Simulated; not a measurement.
# States layer by layer in 1T-CrO₂ monolayer

The density of states of 1T-CrO₂ monolayer, projected onto the atoms of each layer (PBE-D3(BJ), 18 × 18 k-points in the plane). Symbols along the top name the layers, the dashed line is the Fermi level. The brightest or darkest 1 % of values share one colour.

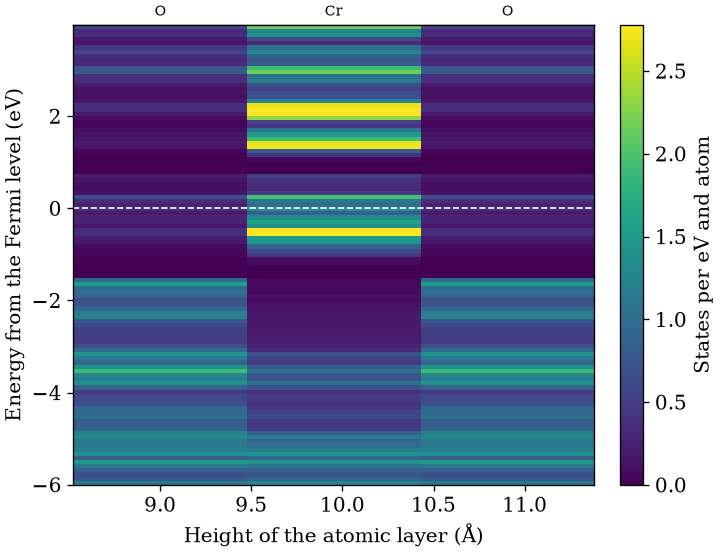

Within 1 eV of the Fermi level the Cr layer at 10.0 Å has the most states, 1.04 per eV and atom, and the O layers at 9.0 and 10.9 Å the fewest, 0.20. Only some of the empty bands were computed, so the map stops below the last of them and may lack states near its top. The sheet is a model: the run doesn't tell whether it can be made.

Cost of the run (SCF, bands and DOS, PBE-D3(BJ), spin-polarised, CrO2, 3 atoms, k-mesh 18×18×1, cutoff 420 eV): 23 s of wall time on 2 threads of Arm Neoverse V2, shared host.
